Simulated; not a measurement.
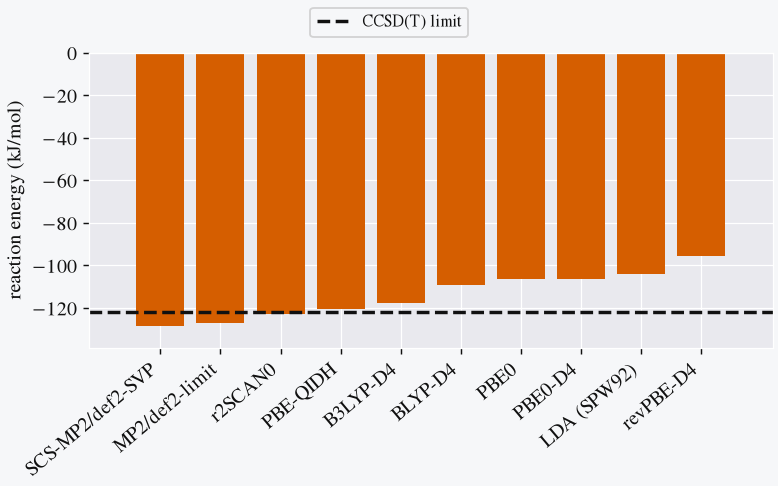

Electronic reaction energy of GaSiH₄SOF ([OH][Ga]([SH])[SiH2]F) + SiH₃OF (O[SiH2]F) → Si₂H₄OF₂ (F[SiH2]O[SiH2]F) + GaH₃SO ([OH][GaH][SH]) (SMILES in brackets) at several levels (functionals in def2-TZVPP unless a basis is named), isolated molecules at PBE0-D4 triple-zeta geometries, minima by their frequencies, no zero-point or thermal terms. The line is frozen-core CCSD(T) at the basis limit (MP2 extrapolated from triple and quadruple zeta, plus CCSD(T) less MP2 in a smaller set). PBE-QIDH holds a correlation term that converges slowly with the basis, so part of the distance to the limit is basis error. No dispersion term is added to r2SCAN0, PBE-QIDH and PBE0. The distance of SCS-MP2/def2-SVP to the limit includes basis error.

> What do zero-point energy and temperature add?

Zero-point change −4.1 kJ/mol; at 298.15 K and 1 bar the CCSD(T) limit plus thermal terms gives an enthalpy of reaction of −127.9 and a free energy of −125.0 kJ/mol (harmonic PBE0-D4 modes, ideal gas).

> Give the values.

| level | kJ/mol | less CCSD(T) limit |
| --- | --- | --- |
| SCS-MP2/def2-SVP | −128.4 | −6.6 |
| MP2/def2-limit | −127.0 | −5.2 |
| r2SCAN0 | −122.7 | −0.8 |
| PBE-QIDH | −120.6 | 1.2 |
| B3LYP-D4 | −117.6 | 4.2 |
| BLYP-D4 | −109.1 | 12.8 |
| PBE0 | −106.4 | 15.4 |
| PBE0-D4 | −106.2 | 15.6 |
| LDA (SPW92) | −103.9 | 18.0 |
| revPBE-D4 | −95.7 | 26.1 |
| CCSD(T) limit | −121.8 | 0.0 |

Known limits of this run: no scalar relativity up to krypton; outer-core shells are correlated without core-valence functions, which makes the correlated values less sure; one conformer of each flexible molecule.
